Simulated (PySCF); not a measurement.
# C4H4 (1-buten-3-yne) at 6 levels

Aim: a comparison of 6 runs (HF/STO-3G, HF/3-21G, B3LYP/6-31G*, B2PLYP/cc-pVDZ, wB97M-V/cc-pVDZ, SCS-MP2/cc-pVDZ) of C4H4 (1-buten-3-yne). 

The results are computed with PySCF 2.14.0.

3 further runs of the same task are left out: 3 set aside as unsound or not needed.

**1. The structure to begin with**

The species is C4H4 (8 atoms), meant as a singlet with charge 0. SMILES: `C#CC=C`. One bond was lengthened or shortened from a relaxed shape.

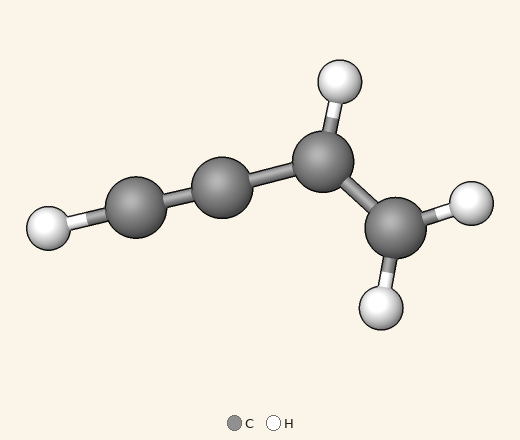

Viewed from a chosen angle; carbon grey, hydrogen white.

**2. A single-point energy at HF/STO-3G (run 1)**

Input file job.py:

```python
from pyscf import gto

system = gto.M(
    atom='''
C     -1.873696     2.801589    -1.544044
C     -0.461976     1.395255    -0.449439
C      1.241934    -0.203416     0.862087
C      1.034669    -2.709722     0.966022
H     -3.320759     4.216338    -2.663342
H      2.796063     0.733359     1.824676
H      2.399032    -3.830348     2.000345
H     -0.493874    -3.694930     0.025808
''',
    verbose=3,
    spin=0,
    max_memory=1860,
    unit='bohr',
    basis='sto-3g',
)

mf = system.RHF()
mf.conv_tol = 1e-10
mf.kernel()
if not mf.converged:
    mf = mf.newton().run(mf.mo_coeff, mf.mo_occ)

e_final = mf.e_tot
print('E = %.10f Eh' % e_final)
```

Run with:

```bash
OMP_NUM_THREADS=1 python job.py
```

What it wrote:

```text
converged SCF energy = -151.783630877493
E = -151.7836308775 Eh
```

Wall time 0.6 s (1 thread of Arm Neoverse V2, shared host); peak memory 0.12 GiB.

**3. The energy at HF/3-21G (run 2)**

Input file run.py:

```python
from pyscf import gto

system = gto.Mole()
system.atom = '''
C       -0.991517       1.482537      -0.817073
C       -0.244467       0.738337      -0.237833
C        0.657203      -0.107643       0.456197
C        0.547523      -1.433923       0.511197
H       -1.757270       2.231190      -1.409380
H        1.479613       0.388077       0.965577
H        1.269513      -2.026933       1.058537
H       -0.261347      -1.955273       0.013657
'''
system.verbose = 3
system.spin = 0
system.basis = '3-21g'
system.max_memory = 1860
system.build()

hf = system.RHF()
hf.conv_tol = 1e-10
hf.kernel()
if not hf.converged:
    hf = hf.newton().run(hf.mo_coeff, hf.mo_occ)

etot = hf.e_tot
print(f'total energy: {etot:.8f} hartree')
```

Run with:

```bash
OMP_NUM_THREADS=1 python run.py
```

What it wrote:

```text
converged SCF energy = -152.837516281346
total energy: -152.83751628 hartree
```

Run time: 0.64 s. Hardware: 1 thread of Arm Neoverse V2, shared host; peak memory 0.12 GiB.

Runs 3 to 5 aren't shown in full; the table further down has their settings and results.

**4. A single-point energy at SCS-MP2/cc-pVDZ (run 6)**

Input file calc.py:

```python
from pyscf import gto, scf, mp

mol = gto.M(
    atom='''
C     -0.991517     1.482537    -0.817073
C     -0.244467     0.738337    -0.237833
C      0.657203    -0.107643     0.456197
C      0.547523    -1.433923     0.511197
H     -1.757270     2.231190    -1.409380
H      1.479613     0.388077     0.965577
H      1.269513    -2.026933     1.058537
H     -0.261347    -1.955273     0.013657
''',
    verbose=3,
    charge=0,
    max_memory=1860,
    basis='cc-pvdz',
)

hf = scf.RHF(mol)
hf.conv_tol = 1e-10
hf.kernel()
if not hf.converged:
    hf = hf.newton().run(hf.mo_coeff, hf.mo_occ)

pt = mp.MP2(hf, frozen=4).run()
e_tot = hf.e_tot + 1.2 * pt.e_corr_os + pt.e_corr_ss / 3
print('E = %.10f Eh' % e_tot)
```

Run with:

```bash
OMP_NUM_THREADS=1 python calc.py
```

What it wrote:

```text
converged SCF energy = -153.705560926181
E(RMP2) = -154.22139625594  E_corr = -0.515835329758995
E(SCS-RMP2) = -154.214398471589  E_corr = -0.508837545408671
E = -154.2143984716 Eh
```

Wall time 1.2 s (1 thread of Arm Neoverse V2, shared host); peak memory 0.17 GiB.

**5. All runs side by side**

```tsv
run	level	integration grid	frozen core orbitals	energy (Eh)	dipole moment (D) of the reference	HOMO energy (eV)	LUMO energy (eV)	wall time
1	HF/STO-3G	–	–	-151.783631	0.10	-7.57	7.01	0.6 s
2	HF/3-21G	–	–	-152.837516	0.30	-9.29	3.44	0.64 s
3	B3LYP/6-31G* (spherical functions)	5	–	-154.716017	0.17	-6.56	-0.61	9.6 s
4	B2PLYP/cc-pVDZ	5	4	-154.555408	0.24	-7.81	0.79	14 s
5	wB97M-V/cc-pVDZ	5	–	-154.652541	0.22	-9.14	1.49	70 s
6	SCS-MP2/cc-pVDZ	–	4	-154.214398	0.32	-9.29	3.20	1.2 s
```

**6. Summary of results**

```
                                          quantity          value
                               run 6: total energy  -154.21440 Eh
       run 6: dipole moment (Hartree–Fock density)         0.32 D
        run 6: HOMO energy (Hartree–Fock orbitals)       -9.29 eV
        run 6: LUMO energy (Hartree–Fock orbitals)        3.20 eV
      run 6: HOMO–LUMO gap (Hartree–Fock orbitals)       12.49 eV
run 6: correlation energy (4 core orbitals frozen)     -508.8 mEh
```

In words: Over runs 1, 2, 3, 4, 5 the dipole moment (its size) runs from 0.10 D (HF/STO-3G) to 0.30 D (HF/3-21G). Over runs 1, 2, 3, 4, 5 the HOMO–LUMO gap runs from 5.94 eV (B3LYP/6-31G*) to 14.58 eV (HF/STO-3G). The two ends differ in method and basis. Totals of different functionals can't be ranked against each other. In run 1 the basis is minimal, so the values are rough. All runs together took 96 s, the longest 70 s.
